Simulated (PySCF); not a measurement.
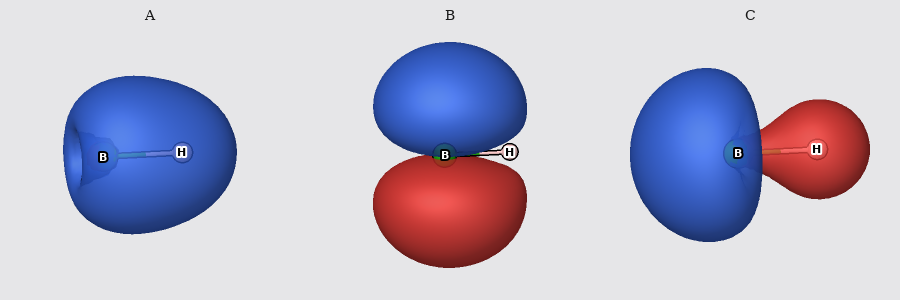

Figure 1: BH. Three frontier orbitals, each drawn at the value that holds 80 % of its norm (blue and red are the two phases), in no order; of a degenerate pair one member is drawn.

Theory: PBE0/def2-SVPD, non-relativistic Hamiltonian with scalar-relativistic core potentials where named, at a bond length of 1.250 Å (PySCF).

### Name the orbitals and rank them from lowest to highest energy.

Orbital A: σ, occupied, −13.42 eV; shared between the atoms (B 65 %, H 35 %).
Orbital C: σ, occupied, −6.64 eV; mainly on B (85 %).
Orbital B: π, empty, −2.36 eV; mainly on B (95 %).
